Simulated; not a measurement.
# Molecular dynamics of C₄H₉N (part 1 of 3)

System: C₄H₉N, SMILES NC1CCC1.
Method: RKS PBE-D4/STO-3G.

It belongs to a series of runs on one base structure; here: dynamics from the start.

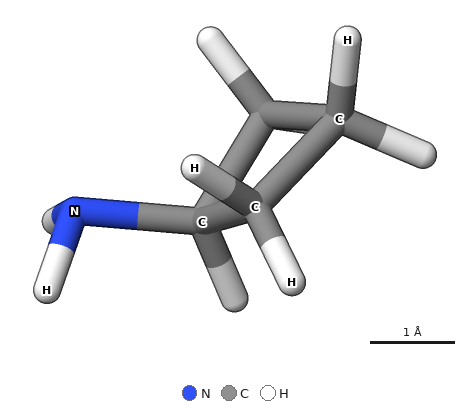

Figure 1. The structure as given in the input (stick view, seen at a tilt). Bond lengths as drawn: C–C 1.57 to 1.58 Å, C–H 1.11 to 1.12 Å, C–N 1.52 Å and H–N 1.07 Å.

### Summary

```csv
quantity,value
outcome,finished
mean temperature over the second half,141 K
trajectory,"400 steps, 100 fs"
ensemble,nve
temperature in the input,300.0 K
time step,0.25 fs
potential energy (last step),−5705.6394 eV
mean-field energy (last step),−5705.3853 eV
largest force (length of the vector) (last step),0.954 eV/Å
hardware,"1 thread of Arm Neoverse V2, 24 GiB of memory available, shared host"
wall time,9.9 min
peak memory,0.082 GiB
```

### Notes

So short a trajectory is not equilibrated.

### The input
```yaml
crystal:
  periodic: [false, false, false]
  atoms:
    - { symbol: "N", position_ang: [-1.124764, 0.526284, 1.521918] }
    - { symbol: C, position_ang: [-0.622917, -0.224953, 0.293672] }
    - { symbol: C, position_ang: [0.880366, -0.696931, 0.384015] }
    - { symbol: C, position_ang: [1.149202, -0.042344, -1.020154] }
    - { symbol: C, position_ang: [-0.23301, 0.700948, -0.923598] }
    - { symbol: H, position_ang: [-2.135795, 0.775125, 1.254885] }
    - { symbol: H, position_ang: [-1.304735, -0.262086, 2.23007] }
    - { symbol: H, position_ang: [-1.289342, -1.062316, -0.033853] }
    - { symbol: H, position_ang: [1.051124, -1.787676, 0.465582] }
    - { symbol: H, position_ang: [1.411886, -0.172806, 1.201614] }
    - { symbol: H, position_ang: [1.171394, -0.789234, -1.837426] }
    - { symbol: H, position_ang: [2.045639, 0.603013, -1.093682] }
    - { symbol: H, position_ang: [-0.889431, 0.649397, -1.813597] }
    - { symbol: H, position_ang: [-0.122718, 1.754179, -0.600645] }
basis:
  gaussian: { orbitals: STO-3G }
hamiltonian:
  xc: pbe
  dispersion: d4
md:
  timestep: 0.25
  n_steps: 400
  ensemble: nve
  temperature: 300.0
  initial_velocities: maxwell_boltzmann
  seed: 241433
  masses: [{ species: H, mass: 3.016 }]
scf:
  lower_state_search: "off"
```

Run as:
```bash
dft run input.yaml --threads 1 --pin off --max-ram 2048MiB --backend cpu --events-out ev --progress --plain --runs-dir out
```

### Log
```
Engine: dft, aarch64-unknown-linux-gnu
Functional definition: PBE
  parameter kappa = 0.804
  parameter beta = 0.06672455060314922
  exchange = pbe_x(kappa = kappa, mu = beta*pi^2/3)
  correlation = pbe_c(beta = beta)
these checks for a lower state are left out or cut short: stability, starts, cluster_reference, orbital_swaps, neighbouring_geometries, increment
531 factors; integrals over basis functions are off by at most 1.5e-5 eV
mean field evaluation 1: about -5705.1288 eV, gradient 1.4e1 eV
mean field evaluation 2: about -5704.6551 eV, gradient 1.9e1 eV
mean field evaluation 4: about -5705.6907 eV, gradient 6.4e-1 eV
mean field evaluation 8: about -5705.5170 eV, gradient 5.0e-3 eV
mean field -5705.51699094 eV, -209.6738820787 hartree, gradient 2.6e-6 eV, S^2 0.000000; 0 other end points of the search recorded, 0 dependent functions left out
the calculation of the forces begins
reference -5705.51701695 eV, -209.6738830346 hartree; 20, 20 occupied and 14, 14 virtual orbitals, 531 factors
md step     0: t =     0.00 fs  T =   300.0 K  F+E_penalty+E_count = -5705.77224713 eV  E_kin = 0.465336 eV  conserved = -5705.30691114 eV  (13 SCF iters)
these checks for a lower state are left out or cut short: stability, starts, cluster_reference, orbital_swaps, neighbouring_geometries, increment
531 factors; integrals over basis functions are off by at most 1.5e-5 eV
mean field evaluation 16: about -5705.6899 eV, gradient 3.3e-1 eV
mean field -5705.51500118 eV, -209.6738089563 hartree, gradient 2.0e-6 eV, S^2 0.000000; 0 other end points of the search recorded, 0 dependent functions left out
the calculation of the forces begins
reference -5705.51502719 eV, -209.6738099122 hartree; 20, 20 occupied and 14, 14 virtual orbitals, 531 factors
md step     1: t =     0.25 fs  T =   298.7 K  F+E_penalty+E_count = -5705.77016523 eV  E_kin = 0.463264 eV  conserved = -5705.30690079 eV  (13 SCF iters)
[... from here on the SCF iterations and repeated set-up lines of each step are left out, up to the last step ...]
md step     2: t =     0.50 fs  T =   294.8 K  F+E_penalty+E_count = -5705.76407629 eV  E_kin = 0.457194 eV  conserved = -5705.30688251 eV  (12 SCF iters)
md step     3: t =     0.75 fs  T =   288.4 K  F+E_penalty+E_count = -5705.75424885 eV  E_kin = 0.447391 eV  conserved = -5705.30685742 eV  (12 SCF iters)
md step     4: t =     1.00 fs  T =   279.9 K  F+E_penalty+E_count = -5705.74106238 eV  E_kin = 0.434236 eV  conserved = -5705.30682659 eV  (12 SCF iters)
md step     5: t =     1.25 fs  T =   269.6 K  F+E_penalty+E_count = -5705.72498938 eV  E_kin = 0.418198 eV  conserved = -5705.30679138 eV  (13 SCF iters)
md step     6: t =     1.50 fs  T =   257.8 K  F+E_penalty+E_count = -5705.70657500 eV  E_kin = 0.399822 eV  conserved = -5705.30675308 eV  (13 SCF iters)
md step     7: t =     1.75 fs  T =   244.8 K  F+E_penalty+E_count = -5705.68641597 eV  E_kin = 0.379703 eV  conserved = -5705.30671305 eV  (13 SCF iters)
md step     8: t =     2.00 fs  T =   231.1 K  F+E_penalty+E_count = -5705.66513914 eV  E_kin = 0.358467 eV  conserved = -5705.30667262 eV  (13 SCF iters)
md step     9: t =     2.25 fs  T =   217.1 K  F+E_penalty+E_count = -5705.64338019 eV  E_kin = 0.336747 eV  conserved = -5705.30663306 eV  (13 SCF iters)
md step    10: t =     2.50 fs  T =   203.2 K  F+E_penalty+E_count = -5705.62176308 eV  E_kin = 0.315168 eV  conserved = -5705.30659547 eV  (12 SCF iters)
md step    11: t =     2.75 fs  T =   189.7 K  F+E_penalty+E_count = -5705.60088097 eV  E_kin = 0.294320 eV  conserved = -5705.30656092 eV  (12 SCF iters)
md step    12: t =     3.00 fs  T =   177.1 K  F+E_penalty+E_count = -5705.58127906 eV  E_kin = 0.274748 eV  conserved = -5705.30653060 eV  (12 SCF iters)
md step    13: t =     3.25 fs  T =   165.6 K  F+E_penalty+E_count = -5705.56343859 eV  E_kin = 0.256933 eV  conserved = -5705.30650515 eV  (12 SCF iters)
md step    14: t =     3.50 fs  T =   155.6 K  F+E_penalty+E_count = -5705.54776476 eV  E_kin = 0.241280 eV  conserved = -5705.30648512 eV  (12 SCF iters)
md step    15: t =     3.75 fs  T =   147.1 K  F+E_penalty+E_count = -5705.53457680 eV  E_kin = 0.228106 eV  conserved = -5705.30647102 eV  (12 SCF iters)
md step    16: t =     4.00 fs  T =   140.3 K  F+E_penalty+E_count = -5705.52410081 eV  E_kin = 0.217638 eV  conserved = -5705.30646293 eV  (12 SCF iters)
md step    17: t =     4.25 fs  T =   135.4 K  F+E_penalty+E_count = -5705.51646641 eV  E_kin = 0.210005 eV  conserved = -5705.30646095 eV  (12 SCF iters)
md step    18: t =     4.50 fs  T =   132.3 K  F+E_penalty+E_count = -5705.51170577 eV  E_kin = 0.205241 eV  conserved = -5705.30646492 eV  (11 SCF iters)
md step    19: t =     4.75 fs  T =   131.1 K  F+E_penalty+E_count = -5705.50975590 eV  E_kin = 0.203281 eV  conserved = -5705.30647455 eV  (12 SCF iters)
md step    20: t =     5.00 fs  T =   131.5 K  F+E_penalty+E_count = -5705.51046360 eV  E_kin = 0.203974 eV  conserved = -5705.30648935 eV  (12 SCF iters)
md step    21: t =     5.25 fs  T =   133.5 K  F+E_penalty+E_count = -5705.51359276 eV  E_kin = 0.207084 eV  conserved = -5705.30650876 eV  (12 SCF iters)
md step    22: t =     5.50 fs  T =   136.9 K  F+E_penalty+E_count = -5705.51883365 eV  E_kin = 0.212302 eV  conserved = -5705.30653209 eV  (12 SCF iters)
md step    23: t =     5.75 fs  T =   141.4 K  F+E_penalty+E_count = -5705.52581393 eV  E_kin = 0.219255 eV  conserved = -5705.30655859 eV  (12 SCF iters)
md step    24: t =     6.00 fs  T =   146.7 K  F+E_penalty+E_count = -5705.53411096 eV  E_kin = 0.227523 eV  conserved = -5705.30658758 eV  (12 SCF iters)
md step    25: t =     6.25 fs  T =   152.6 K  F+E_penalty+E_count = -5705.54326443 eV  E_kin = 0.236646 eV  conserved = -5705.30661796 eV  (12 SCF iters)
md step    26: t =     6.50 fs  T =   158.7 K  F+E_penalty+E_count = -5705.55279117 eV  E_kin = 0.246142 eV  conserved = -5705.30664925 eV  (12 SCF iters)
md step    27: t =     6.75 fs  T =   164.7 K  F+E_penalty+E_count = -5705.56219769 eV  E_kin = 0.255518 eV  conserved = -5705.30668008 eV  (12 SCF iters)
md step    28: t =     7.00 fs  T =   170.4 K  F+E_penalty+E_count = -5705.57099610 eV  E_kin = 0.264286 eV  conserved = -5705.30670982 eV  (12 SCF iters)
md step    29: t =     7.25 fs  T =   175.3 K  F+E_penalty+E_count = -5705.57871748 eV  E_kin = 0.271980 eV  conserved = -5705.30673760 eV  (13 SCF iters)
md step    30: t =     7.50 fs  T =   179.3 K  F+E_penalty+E_count = -5705.58492632 eV  E_kin = 0.278164 eV  conserved = -5705.30676256 eV  (13 SCF iters)
md step    31: t =     7.75 fs  T =   182.1 K  F+E_penalty+E_count = -5705.58923460 eV  E_kin = 0.282451 eV  conserved = -5705.30678390 eV  (13 SCF iters)
md step    32: t =     8.00 fs  T =   183.4 K  F+E_penalty+E_count = -5705.59131512 eV  E_kin = 0.284514 eV  conserved = -5705.30680066 eV  (13 SCF iters)
md step    33: t =     8.25 fs  T =   183.2 K  F+E_penalty+E_count = -5705.59091497 eV  E_kin = 0.284103 eV  conserved = -5705.30681223 eV  (13 SCF iters)
md step    34: t =     8.50 fs  T =   181.2 K  F+E_penalty+E_count = -5705.58786703 eV  E_kin = 0.281049 eV  conserved = -5705.30681787 eV  (13 SCF iters)
md step    35: t =     8.75 fs  T =   177.5 K  F+E_penalty+E_count = -5705.58210078 eV  E_kin = 0.275284 eV  conserved = -5705.30681707 eV  (13 SCF iters)
md step    36: t =     9.00 fs  T =   172.0 K  F+E_penalty+E_count = -5705.57365060 eV  E_kin = 0.266841 eV  conserved = -5705.30680932 eV  (13 SCF iters)
md step    37: t =     9.25 fs  T =   165.0 K  F+E_penalty+E_count = -5705.56266180 eV  E_kin = 0.255867 eV  conserved = -5705.30679449 eV  (13 SCF iters)
md step    38: t =     9.50 fs  T =   156.4 K  F+E_penalty+E_count = -5705.54939293 eV  E_kin = 0.242620 eV  conserved = -5705.30677293 eV  (13 SCF iters)
md step    39: t =     9.75 fs  T =   146.6 K  F+E_penalty+E_count = -5705.53421256 eV  E_kin = 0.227468 eV  conserved = -5705.30674451 eV  (13 SCF iters)
md step    40: t =    10.00 fs  T =   136.0 K  F+E_penalty+E_count = -5705.51759368 eV  E_kin = 0.210883 eV  conserved = -5705.30671027 eV  (13 SCF iters)
md step    41: t =    10.25 fs  T =   124.7 K  F+E_penalty+E_count = -5705.50009948 eV  E_kin = 0.193428 eV  conserved = -5705.30667118 eV  (13 SCF iters)
md step    42: t =    10.50 fs  T =   113.3 K  F+E_penalty+E_count = -5705.48236547 eV  E_kin = 0.175736 eV  conserved = -5705.30662911 eV  (13 SCF iters)
md step    43: t =    10.75 fs  T =   102.2 K  F+E_penalty+E_count = -5705.46507385 eV  E_kin = 0.158488 eV  conserved = -5705.30658580 eV  (12 SCF iters)
md step    44: t =    11.00 fs  T =    91.8 K  F+E_penalty+E_count = -5705.44892440 eV  E_kin = 0.142381 eV  conserved = -5705.30654325 eV  (12 SCF iters)
md step    45: t =    11.25 fs  T =    82.6 K  F+E_penalty+E_count = -5705.43460104 eV  E_kin = 0.128097 eV  conserved = -5705.30650357 eV  (12 SCF iters)
md step    46: t =    11.50 fs  T =    75.0 K  F+E_penalty+E_count = -5705.42273709 eV  E_kin = 0.116268 eV  conserved = -5705.30646934 eV  (12 SCF iters)
md step    47: t =    11.75 fs  T =    69.3 K  F+E_penalty+E_count = -5705.41387943 eV  E_kin = 0.107437 eV  conserved = -5705.30644243 eV  (12 SCF iters)
md step    48: t =    12.00 fs  T =    65.8 K  F+E_penalty+E_count = -5705.40845730 eV  E_kin = 0.102033 eV  conserved = -5705.30642447 eV  (12 SCF iters)
md step    49: t =    12.25 fs  T =    64.7 K  F+E_penalty+E_count = -5705.40675608 eV  E_kin = 0.100339 eV  conserved = -5705.30641680 eV  (12 SCF iters)
md step    50: t =    12.50 fs  T =    66.1 K  F+E_penalty+E_count = -5705.40889825 eV  E_kin = 0.102478 eV  conserved = -5705.30641979 eV  (12 SCF iters)
md step    51: t =    12.75 fs  T =    69.9 K  F+E_penalty+E_count = -5705.41483503 eV  E_kin = 0.108401 eV  conserved = -5705.30643359 eV  (12 SCF iters)
md step    52: t =    13.00 fs  T =    76.0 K  F+E_penalty+E_count = -5705.42434699 eV  E_kin = 0.117890 eV  conserved = -5705.30645736 eV  (11 SCF iters)
md step    53: t =    13.25 fs  T =    84.2 K  F+E_penalty+E_count = -5705.43705608 eV  E_kin = 0.130566 eV  conserved = -5705.30648994 eV  (11 SCF iters)
md step    54: t =    13.50 fs  T =    94.1 K  F+E_penalty+E_count = -5705.45244580 eV  E_kin = 0.145917 eV  conserved = -5705.30652918 eV  (11 SCF iters)
md step    55: t =    13.75 fs  T =   105.3 K  F+E_penalty+E_count = -5705.46989051 eV  E_kin = 0.163317 eV  conserved = -5705.30657309 eV  (12 SCF iters)
md step    56: t =    14.00 fs  T =   117.4 K  F+E_penalty+E_count = -5705.48868856 eV  E_kin = 0.182069 eV  conserved = -5705.30661935 eV  (12 SCF iters)
md step    57: t =    14.25 fs  T =   129.9 K  F+E_penalty+E_count = -5705.50809900 eV  E_kin = 0.201433 eV  conserved = -5705.30666582 eV  (12 SCF iters)
md step    58: t =    14.50 fs  T =   142.3 K  F+E_penalty+E_count = -5705.52737738 eV  E_kin = 0.220667 eV  conserved = -5705.30670997 eV  (12 SCF iters)
md step    59: t =    14.75 fs  T =   154.1 K  F+E_penalty+E_count = -5705.54581095 eV  E_kin = 0.239061 eV  conserved = -5705.30674977 eV  (12 SCF iters)
md step    60: t =    15.00 fs  T =   165.0 K  F+E_penalty+E_count = -5705.56274936 eV  E_kin = 0.255965 eV  conserved = -5705.30678428 eV  (12 SCF iters)
md step    61: t =    15.25 fs  T =   174.6 K  F+E_penalty+E_count = -5705.57762807 eV  E_kin = 0.270816 eV  conserved = -5705.30681198 eV  (12 SCF iters)
md step    62: t =    15.50 fs  T =   182.5 K  F+E_penalty+E_count = -5705.58998842 eV  E_kin = 0.283156 eV  conserved = -5705.30683222 eV  (12 SCF iters)
md step    63: t =    15.75 fs  T =   188.7 K  F+E_penalty+E_count = -5705.59948957 eV  E_kin = 0.292645 eV  conserved = -5705.30684462 eV  (12 SCF iters)
md step    64: t =    16.00 fs  T =   192.8 K  F+E_penalty+E_count = -5705.60591481 eV  E_kin = 0.299066 eV  conserved = -5705.30684919 eV  (12 SCF iters)
md step    65: t =    16.25 fs  T =   194.9 K  F+E_penalty+E_count = -5705.60917200 eV  E_kin = 0.302326 eV  conserved = -5705.30684624 eV  (13 SCF iters)
md step    66: t =    16.50 fs  T =   195.0 K  F+E_penalty+E_count = -5705.60928909 eV  E_kin = 0.302453 eV  conserved = -5705.30683635 eV  (13 SCF iters)
md step    67: t =    16.75 fs  T =   193.1 K  F+E_penalty+E_count = -5705.60640544 eV  E_kin = 0.299585 eV  conserved = -5705.30682031 eV  (13 SCF iters)
md step    68: t =    17.00 fs  T =   189.5 K  F+E_penalty+E_count = -5705.60075969 eV  E_kin = 0.293961 eV  conserved = -5705.30679886 eV  (13 SCF iters)
md step    69: t =    17.25 fs  T =   184.3 K  F+E_penalty+E_count = -5705.59267608 eV  E_kin = 0.285903 eV  conserved = -5705.30677338 eV  (13 SCF iters)
md step    70: t =    17.50 fs  T =   177.8 K  F+E_penalty+E_count = -5705.58254730 eV  E_kin = 0.275803 eV  conserved = -5705.30674477 eV  (13 SCF iters)
md step    71: t =    17.75 fs  T =   170.3 K  F+E_penalty+E_count = -5705.57081815 eV  E_kin = 0.264104 eV  conserved = -5705.30671413 eV  (13 SCF iters)
md step    72: t =    18.00 fs  T =   162.0 K  F+E_penalty+E_count = -5705.55796793 eV  E_kin = 0.251285 eV  conserved = -5705.30668252 eV  (13 SCF iters)
md step    73: t =    18.25 fs  T =   153.3 K  F+E_penalty+E_count = -5705.54449312 eV  E_kin = 0.237842 eV  conserved = -5705.30665093 eV  (13 SCF iters)
md step    74: t =    18.50 fs  T =   144.6 K  F+E_penalty+E_count = -5705.53089095 eV  E_kin = 0.224271 eV  conserved = -5705.30662042 eV  (12 SCF iters)
md step    75: t =    18.75 fs  T =   136.1 K  F+E_penalty+E_count = -5705.51764345 eV  E_kin = 0.211052 eV  conserved = -5705.30659180 eV  (12 SCF iters)
md step    76: t =    19.00 fs  T =   128.1 K  F+E_penalty+E_count = -5705.50520330 eV  E_kin = 0.198638 eV  conserved = -5705.30656576 eV  (12 SCF iters)
md step    77: t =    19.25 fs  T =   120.8 K  F+E_penalty+E_count = -5705.49398152 eV  E_kin = 0.187438 eV  conserved = -5705.30654326 eV  (12 SCF iters)
md step    78: t =    19.50 fs  T =   114.6 K  F+E_penalty+E_count = -5705.48433585 eV  E_kin = 0.177811 eV  conserved = -5705.30652467 eV  (12 SCF iters)
md step    79: t =    19.75 fs  T =   109.6 K  F+E_penalty+E_count = -5705.47656259 eV  E_kin = 0.170052 eV  conserved = -5705.30651037 eV  (12 SCF iters)
md step    80: t =    20.00 fs  T =   106.0 K  F+E_penalty+E_count = -5705.47088983 eV  E_kin = 0.164389 eV  conserved = -5705.30650065 eV  (12 SCF iters)
md step    81: t =    20.25 fs  T =   103.8 K  F+E_penalty+E_count = -5705.46747300 eV  E_kin = 0.160977 eV  conserved = -5705.30649561 eV  (12 SCF iters)
md step    82: t =    20.50 fs  T =   103.1 K  F+E_penalty+E_count = -5705.46639253 eV  E_kin = 0.159897 eV  conserved = -5705.30649510 eV  (12 SCF iters)
md step    83: t =    20.75 fs  T =   103.9 K  F+E_penalty+E_count = -5705.46765448 eV  E_kin = 0.161155 eV  conserved = -5705.30649938 eV  (12 SCF iters)
md step    84: t =    21.00 fs  T =   106.2 K  F+E_penalty+E_count = -5705.47119124 eV  E_kin = 0.164683 eV  conserved = -5705.30650795 eV  (12 SCF iters)
md step    85: t =    21.25 fs  T =   109.8 K  F+E_penalty+E_count = -5705.47686633 eV  E_kin = 0.170346 eV  conserved = -5705.30652062 eV  (12 SCF iters)
md step    86: t =    21.50 fs  T =   114.7 K  F+E_penalty+E_count = -5705.48447904 eV  E_kin = 0.177942 eV  conserved = -5705.30653678 eV  (11 SCF iters)
md step    87: t =    21.75 fs  T =   120.7 K  F+E_penalty+E_count = -5705.49377196 eV  E_kin = 0.187216 eV  conserved = -5705.30655622 eV  (12 SCF iters)
md step    88: t =    22.00 fs  T =   127.6 K  F+E_penalty+E_count = -5705.50443791 eV  E_kin = 0.197860 eV  conserved = -5705.30657812 eV  (12 SCF iters)
md step    89: t =    22.25 fs  T =   135.1 K  F+E_penalty+E_count = -5705.51612968 eV  E_kin = 0.209528 eV  conserved = -5705.30660191 eV  (12 SCF iters)
md step    90: t =    22.50 fs  T =   143.0 K  F+E_penalty+E_count = -5705.52846928 eV  E_kin = 0.221842 eV  conserved = -5705.30662692 eV  (12 SCF iters)
md step    91: t =    22.75 fs  T =   151.1 K  F+E_penalty+E_count = -5705.54105878 eV  E_kin = 0.234406 eV  conserved = -5705.30665275 eV  (12 SCF iters)
md step    92: t =    23.00 fs  T =   159.1 K  F+E_penalty+E_count = -5705.55349053 eV  E_kin = 0.246812 eV  conserved = -5705.30667874 eV  (12 SCF iters)
md step    93: t =    23.25 fs  T =   166.8 K  F+E_penalty+E_count = -5705.56535840 eV  E_kin = 0.258655 eV  conserved = -5705.30670383 eV  (12 SCF iters)
md step    94: t =    23.50 fs  T =   173.8 K  F+E_penalty+E_count = -5705.57627030 eV  E_kin = 0.269543 eV  conserved = -5705.30672745 eV  (13 SCF iters)
md step    95: t =    23.75 fs  T =   179.9 K  F+E_penalty+E_count = -5705.58585944 eV  E_kin = 0.279111 eV  conserved = -5705.30674886 eV  (13 SCF iters)
md step    96: t =    24.00 fs  T =   185.0 K  F+E_penalty+E_count = -5705.59379652 eV  E_kin = 0.287029 eV  conserved = -5705.30676732 eV  (13 SCF iters)
md step    97: t =    24.25 fs  T =   188.9 K  F+E_penalty+E_count = -5705.59980166 eV  E_kin = 0.293020 eV  conserved = -5705.30678208 eV  (13 SCF iters)
md step    98: t =    24.50 fs  T =   191.4 K  F+E_penalty+E_count = -5705.60365601 eV  E_kin = 0.296863 eV  conserved = -5705.30679258 eV  (13 SCF iters)
md step    99: t =    24.75 fs  T =   192.4 K  F+E_penalty+E_count = -5705.60521189 eV  E_kin = 0.298414 eV  conserved = -5705.30679798 eV  (13 SCF iters)
md step   100: t =    25.00 fs  T =   191.9 K  F+E_penalty+E_count = -5705.60440265 eV  E_kin = 0.297605 eV  conserved = -5705.30679785 eV  (13 SCF iters)
md step   101: t =    25.25 fs  T =   189.8 K  F+E_penalty+E_count = -5705.60124974 eV  E_kin = 0.294458 eV  conserved = -5705.30679200 eV  (13 SCF iters)
md step   102: t =    25.50 fs  T =   186.4 K  F+E_penalty+E_count = -5705.59586681 eV  E_kin = 0.289087 eV  conserved = -5705.30678026 eV  (13 SCF iters)
md step   103: t =    25.75 fs  T =   181.6 K  F+E_penalty+E_count = -5705.58846089 eV  E_kin = 0.281698 eV  conserved = -5705.30676275 eV  (13 SCF iters)
md step   104: t =    26.00 fs  T =   175.7 K  F+E_penalty+E_count = -5705.57932928 eV  E_kin = 0.272589 eV  conserved = -5705.30674002 eV  (13 SCF iters)
md step   105: t =    26.25 fs  T =   169.0 K  F+E_penalty+E_count = -5705.56885141 eV  E_kin = 0.262139 eV  conserved = -5705.30671280 eV  (13 SCF iters)
md step   106: t =    26.50 fs  T =   161.7 K  F+E_penalty+E_count = -5705.55747601 eV  E_kin = 0.250794 eV  conserved = -5705.30668212 eV  (13 SCF iters)
md step   107: t =    26.75 fs  T =   154.1 K  F+E_penalty+E_count = -5705.54570363 eV  E_kin = 0.239054 eV  conserved = -5705.30664950 eV  (13 SCF iters)
```
